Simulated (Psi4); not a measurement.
# C2H3O (SMILES [CH2]C=O): UMN15/cc-pVQZ-DK (sfX2C, density fitting, sweep point 3)

What is the vertical ionisation energy of C2H3O at UMN15/cc-pVQZ-DK (sfX2C, density fitting, sweep point 3)? Input form: a Python script.

Program for the calculation: Psi4 1.11.

### 1 The molecule

C2H3O has 6 atoms, charge 0, and is taken as a doublet. As SMILES, `[CH2]C=O`. The coordinates come from a PBE0-D4/def2-TZVP relaxation.

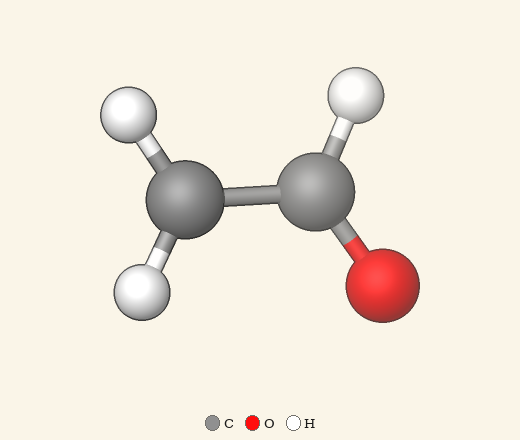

The structure, seen from a chosen angle (carbon grey, oxygen red, hydrogen white).

### 2 The energy at UMN15/cc-pVQZ-DK (sfX2C, density fitting, sweep point 3)

The input, job.py:

```python
import psi4

psi4.set_memory(1600000000)
psi4.set_num_threads(1)
psi4.core.set_output_file('psi4.out', False)

m = psi4.geometry("""
0 2
C     -0.483100     0.229300    -0.482100
C      0.492600    -0.230000     0.442100
O      0.261700    -1.089200     1.286000
H     -1.481200    -0.191000    -0.450100
H     -0.245800     0.990500    -1.215600
H      1.497900     0.226500     0.373600
symmetry c1
""")

psi4.set_options({
    'basis': 'cc-pVQZ-DK',
    'reference': 'uks',
    'puream': True,
    'scf_type': 'df',
    'dft_radial_points': 99,
    'dft_spherical_points': 590,
    'maxiter': 150,
    'relativistic': 'x2c',
})

e_tot = psi4.energy("mn15", molecule=m)
print(f'total energy {e_tot:.8f} hartree = {e_tot * 27.211386:.5f} eV')
```

Started as:

```sh
$ python job.py
```

psi4.out:

```text
[...]
  Running in c1 symmetry.
[...]
  Nuclear repulsion =   63.819195237611453
[...]
  Multiplicity = 2
[...]
  Nalpha       = 12
  Nbeta        = 11
[...]
    Number of basis functions: 255
[...]
    WARNING: The X2C and Dirac Hamiltonians have substatially different eigenvalues!
             This is probably caused by the recontraction of the basis set.
[...]
   @DF-UKS iter   1:  -153.01171046859682   -5.05054e-01   2.44083e-03 DIIS/ADIIS
[...]
   @DF-UKS iter  10:  -153.17675067932504   -2.82610e-07   4.37760e-07 DIIS
[...]
   @S^2 Observed:                7.700720818E-01
[...]
    Orbital Energies [Eh]
    ---------------------
    Alpha Occupied:
       1A    -18.847790     2A    -10.141628     3A    -10.104218
       4A     -1.093940     5A     -0.813471     6A     -0.630614
       7A     -0.550685     8A     -0.504180     9A     -0.467488
      10A     -0.462494    11A     -0.324127    12A     -0.307853
    Alpha Virtual:
      13A      0.028585    14A      0.083366    15A      0.102976
      16A      0.140699    17A      0.178218    18A      0.203692
      19A      0.226882    20A      0.244806    21A      0.306942
      22A      0.316735    23A      0.339577    24A      0.371536
      25A      0.386389    26A      0.388501    27A      0.401390
[...]
  @DF-UKS Final Energy:  -153.17675067932504
   => Energetics <=
    Nuclear Repulsion Energy =             63.8191952376114529
    One-Electron Energy =                -333.8320940614886467
    Two-Electron Energy =                 128.5792903581092332
    DFT Exchange-Correlation Energy =     -11.7431422135570518
    Empirical Dispersion Energy =           0.0000000000000000
    VV10 Nonlocal Energy =                  0.0000000000000000
    Total Energy =                       -153.1767506793250391
[...]
 Multipole Moments:
 ------------------------------------------------------------------------------------
     Multipole            Electronic (a.u.)      Nuclear  (a.u.)        Total (a.u.)
 ------------------------------------------------------------------------------------
 L = 1.  Multiply by 2.5417464519 to convert [e a0] to [Debye]
 Dipole X            :          0.4111156           -0.4799883           -0.0688727
 Dipole Y            :         -1.2537150            2.0303630            0.7766480
 Dipole Z            :          1.5532286           -2.4354755           -0.8822469
 Magnitude           :                                                    1.1774061
[...]
```

The script printed:

```text
total energy -153.17675068 hartree = -4168.15169 eV
```

It took 3.8 min on 1 thread of Intel Xeon Platinum 8259CL at 2.50GHz (Skylake/Cascade Lake), shared host; peak memory 1.4 GiB.

### 3 The singlet cation, same level

The input, calc.py:

```python
import psi4

psi4.set_memory('1600 MB')
psi4.set_num_threads(1)
psi4.core.set_output_file('output.dat', False)

geom = psi4.geometry("""
1 1
C     -0.483100     0.229300    -0.482100
C      0.492600    -0.230000     0.442100
O      0.261700    -1.089200     1.286000
H     -1.481200    -0.191000    -0.450100
H     -0.245800     0.990500    -1.215600
H      1.497900     0.226500     0.373600
units angstrom
symmetry c1
""")

psi4.set_options({
    'basis': 'cc-pVQZ-DK',
    'puream': True,
    'scf_type': 'df',
    'dft_radial_points': 99,
    'dft_spherical_points': 590,
    'relativistic': 'x2c',
})

energy_value, wavefunction = psi4.energy('mn15', molecule=geom, return_wfn=True)
print(f'total energy {energy_value:.8f} hartree = {energy_value * 27.211386:.5f} eV')
for k, v in sorted(psi4.core.scalar_variables().items()):
    print(f'{k:45s} {v:18.10f}')
```

Started as:

```sh
$ python calc.py
```

output.dat:

```text
[...]
  Running in c1 symmetry.
[...]
  Nuclear repulsion =   63.819195237611453
[...]
  Multiplicity = 1
[...]
  Nalpha       = 11
  Nbeta        = 11
[...]
    Number of basis functions: 255
[...]
    WARNING: The X2C and Dirac Hamiltonians have substatially different eigenvalues!
             This is probably caused by the recontraction of the basis set.
[...]
   @DF-RKS iter   1:  -152.72850844944986   -2.21852e-01   1.62860e-03 DIIS/ADIIS
[...]
   @DF-RKS iter   8:  -152.79338813770931   -1.33007e-07   4.69223e-07 DIIS
[...]
    Orbital Energies [Eh]
    ---------------------
    Doubly Occupied:
       1A    -19.166434     2A    -10.475469     3A    -10.425273
       4A     -1.384142     5A     -1.118875     6A     -0.915317
       7A     -0.847002     8A     -0.795353     9A     -0.748925
      10A     -0.726601    11A     -0.606477
[...]
  @DF-RKS Final Energy:  -152.79338813770931
   => Energetics <=
    Nuclear Repulsion Energy =             63.8191952376114529
    One-Electron Energy =                -326.8571902227735109
    Two-Electron Energy =                 121.7854295873609374
    DFT Exchange-Correlation Energy =     -11.5408227399081795
    Empirical Dispersion Energy =           0.0000000000000000
    VV10 Nonlocal Energy =                  0.0000000000000000
    Total Energy =                       -152.7933881377093144
[...]
 Multipole Moments:
 ------------------------------------------------------------------------------------
     Multipole            Electronic (a.u.)      Nuclear  (a.u.)        Total (a.u.)
 ------------------------------------------------------------------------------------
 L = 1.  Multiply by 2.5417464519 to convert [e a0] to [Debye]
 Dipole X            :         -0.0197430           -0.4799883           -0.4997313
 Dipole Y            :         -0.7402108            2.0303630            1.2901522
 Dipole Z            :          0.8040067           -2.4354755           -1.6314687
 Magnitude           :                                                    2.1391387
[...]
```

On the terminal:

```text
total energy -152.79338814 hartree = -4157.71986 eV
CURRENT ENERGY                                   -152.7933881377
CURRENT REFERENCE ENERGY                         -152.7933881377
DD SOLVATION ENERGY                                 0.0000000000
DFT FUNCTIONAL TOTAL ENERGY                      -152.7933881377
DFT TOTAL ENERGY                                 -152.7933881377
DFT VV10 ENERGY                                     0.0000000000
DFT XC ENERGY                                     -11.5408227399
GRID ELECTRONS ALPHA                               10.9999999773
GRID ELECTRONS BETA                                10.9999999773
GRID ELECTRONS TOTAL                               21.9999999547
NUCLEAR REPULSION ENERGY                           63.8191952376
ONE-ELECTRON ENERGY                              -326.8571902228
PCM POLARIZATION ENERGY                             0.0000000000
PE ENERGY                                           0.0000000000
SCF ITERATION ENERGY                             -152.7933881377
SCF ITERATIONS                                      8.0000000000
SCF TOTAL ENERGY                                 -152.7933881377
TWO-ELECTRON ENERGY                               121.7854295874
XC GRID RADIAL POINTS                              99.0000000000
XC GRID SPHERICAL POINTS                          590.0000000000
XC GRID TOTAL POINTS                           335456.0000000000
```

Run time: 2 min. Hardware: 1 thread of Intel Xeon Platinum 8259CL at 2.50GHz (Skylake/Cascade Lake), shared host; peak memory 1.4 GiB.

### 4 What came out

Level: UMN15/cc-pVQZ-DK (sfX2C, density fitting, sweep point 3).

| quantity | value |
| --- | --- |
| doublet C2H3O: total energy | -153.17675 Eh |
| doublet C2H3O: dipole moment | 2.99 D |
| doublet C2H3O: HOMO energy (highest over α and β) | -8.38 eV |
| doublet C2H3O: LUMO energy (lowest over α and β) | -2.95 eV |
| doublet C2H3O: ⟨S²⟩ | 0.770 |
| singlet cation: total energy | -152.79339 Eh |
| singlet cation: HOMO energy | -16.50 eV |
| singlet cation: LUMO energy | -12.42 eV |
| singlet cation: HOMO–LUMO gap | 4.09 eV |
| vertical ionisation energy (to the singlet cation) | 10.432 eV |

Removing an electron at fixed nuclei costs 10.43 eV (1007 kJ/mol). Only the singlet of the ionised species was computed; a triplet could lie lower.
